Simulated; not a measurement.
# C3H5O: rigid scan of one bond length

How does the energy of C3H5O change as one bond is stretched? A script is to give a rigid scan of one bond length; the system is C3H5O. SMILES: C=CC[O].

Program: an electronic-structure code through its Python package. Level of theory: PBE0/6-31G*. These are calculated values, not measurements.

### Step 1. The structure

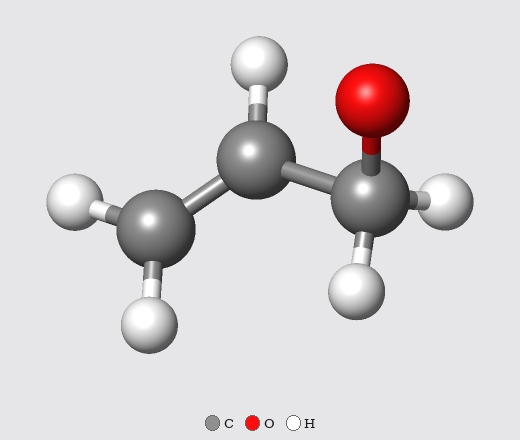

The structure that the script starts from, seen from a chosen angle (carbon grey, oxygen red, hydrogen white).

Input file c3h5o.xyz:

```xyz
9

C    -0.23480    1.19410    0.54200
C     0.39160    0.31030   -0.16350
C    -0.06860   -1.12730   -0.33230
O     1.01380   -1.83090    0.21260
H    -1.19690    0.96810    1.02820
H     0.08760    2.26810    0.60660
H     1.34760    0.59630   -0.65640
H    -1.01060   -1.19930    0.09770
H    -0.24130   -1.22560   -1.35190
```

### Step 2. Script

c3h5o.py reads:

```python
import dft as az
import matplotlib.pyplot as plt
import numpy as np

BASIS_SET = "6-31G*"
XC = "PBE0"

system = az.Crystal.molecule_from_extxyz("c3h5o.xyz")

symbols = [site.symbol for site in system.cartesian_sites]
start = np.array([site.position_ang for site in system.cartesian_sites])
axis = (start[6] - start[1]) / np.linalg.norm(start[6] - start[1])
moving = [6]
lengths, energies = [0.979, 1.024, 1.068, 1.113, 1.157, 1.202, 1.247, 1.313], []
for length in lengths:
    xyz = start.copy()
    xyz[moving] += (length - np.linalg.norm(start[6] - start[1])) * axis
    point = az.Crystal.molecule()
    for symbol, place in zip(symbols, xyz):
        point = point.atom(symbol, place.tolist())
    calc = (
        point.calculation()
        .basis(gaussian=BASIS_SET)
        .functional(XC)
        .spin("collinear", total=1)
    )
    rep = calc.run(threads=1, backend="cpu").report
    energies.append(rep["free_energy_ev"])
    print(f"r = {length:6.3f} A  E = {energies[-1]:.5f} eV  <S^2> = {abs(rep['mean_field']['state']['spin_squared']):.3f}")

fit = np.polynomial.Polynomial.fit(lengths, np.array(energies) - min(energies), 4).convert()
roots = [r.real for r in fit.deriv().roots() if abs(r.imag) < 1e-9 and fit.deriv(2)(r.real) > 0]
r_e = min(roots, key=lambda r: abs(r - lengths[int(np.argmin(energies))]))
print(f"minimum of the fit at {r_e:.4f} A, force constant {fit.deriv(2)(r_e):.2f} eV/A^2")
plt.figure(figsize=(4.5, 3))
plt.plot(lengths, np.array(energies) - min(energies), "o-")
plt.xlabel("bond length (A)")
plt.ylabel("E - E(min) (eV)")
plt.tight_layout()
plt.savefig("scan.png", dpi=100)
```

### Step 3. The input behind the calls

The package turns the script's settings into the engine's input (first run):

```yaml
crystal:
  periodic: [false, false, false]
  atoms:
    - { symbol: C, position_ang: [-0.2348, 1.1941, 0.542] }
    - { symbol: C, position_ang: [0.3916, 0.3103, -0.1635] }
    - { symbol: C, position_ang: [-0.0686, -1.1273, -0.3323] }
    - { symbol: O, position_ang: [1.0138, -1.8309, 0.2126] }
    - { symbol: H, position_ang: [-1.1969, 0.9681, 1.0282] }
    - { symbol: H, position_ang: [0.0876, 2.2681, 0.6066] }
    - { symbol: H, position_ang: [1.2325314575709516, 0.5618757289385902, -0.5970722964819268] }
    - { symbol: H, position_ang: [-1.0106, -1.1993, 0.0977] }
    - { symbol: H, position_ang: [-0.2413, -1.2256, -1.3519] }
basis:
  gaussian:
    orbitals: "6-31G*"
hamiltonian:
  xc: pbe0
magnetization:
  spin_polarized: true
  initial_magnetization: 1.0
```

### Step 4. Running it

Started as:

```console
$ python c3h5o.py
```

The program printed:

```text
r =  0.979 A  E = -5229.78697 eV  <S^2> = 0.754
r =  1.024 A  E = -5229.96673 eV  <S^2> = 0.754
r =  1.068 A  E = -5230.04229 eV  <S^2> = 0.754
r =  1.113 A  E = -5230.03996 eV  <S^2> = 0.754
r =  1.157 A  E = -5229.97744 eV  <S^2> = 0.754
r =  1.202 A  E = -5229.86629 eV  <S^2> = 0.754
r =  1.247 A  E = -5229.71898 eV  <S^2> = 0.754
r =  1.313 A  E = -5229.45641 eV  <S^2> = 0.754
minimum of the fit at 1.0885 A, force constant 35.53 eV/A^2
```

Wall time 84 s (1 thread of Arm Neoverse N1, shared host); peak memory 0.27 GiB.

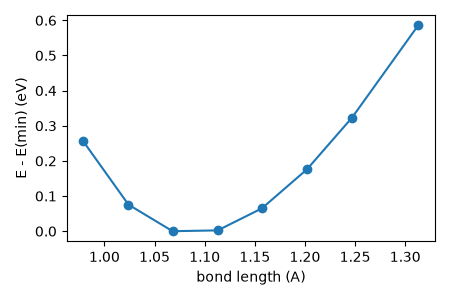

scan.png, as the script drew it.

### Step 5. Inputs of later runs

The engine's inputs for some of the other runs:

Run 3, against run 1:

```diff
@@ -10 +10 @@
-    - { symbol: H, position_ang: [1.2325314575709516, 0.5618757289385902, -0.5970722964819268] }
+    - { symbol: H, position_ang: [1.3089797718955836, 0.5847462497511893, -0.6364879597984656] }
```

Run 4, against run 1:

```diff
@@ -10 +10 @@
-    - { symbol: H, position_ang: [1.2325314575709516, 0.5618757289385902, -0.5970722964819268] }
+    - { symbol: H, position_ang: [1.3476334139698356, 0.5963099962294697, -0.6564172277675021] }
```

Run 8, against run 1:

```diff
@@ -10 +10 @@
-    - { symbol: H, position_ang: [1.2325314575709516, 0.5618757289385902, -0.5970722964819268] }
+    - { symbol: H, position_ang: [1.5194273787442893, 0.6477044250218272, -0.7449917520743309] }
```

### Step 6. The runs side by side

The 8 runs, in the order started:

```tsv
run	distance (Å)	energy from run 3 (eV)	<S²>	SCF cycles	CPU time (s)
1	0.98	0.2553	0.75	44	11
2	1.02	0.0756	0.75	45	11
3	1.07	0.0000	0.75	45	11
4	1.11	0.0023	0.75	46	11
5	1.16	0.0649	0.75	46	11
6	1.20	0.1760	0.75	42	8.6
7	1.25	0.3233	0.75	43	8.8
8	1.31	0.5859	0.75	42	8.6
```

### Step 7. Summary of results

| quantity | value |
| --- | --- |
| bond length at the fit's minimum | 1.0885 Å |
| runs compared | 8 |
| range of energy | 0.586 eV |
| lowest point, distance (Å) | 1.07 |

In words: The curve has its lowest point inside the range, at 1.07. The ends stand 0.255 and 0.586 eV above it. The distance scanned is the script's pair 1, 6. Notes:
- The rest of the molecule is held rigid at a force-field or estimated start geometry, and the basis set is modest; single-reference methods fail as a bond breaks.
- The species is open-shell (spin multiplicity 2).
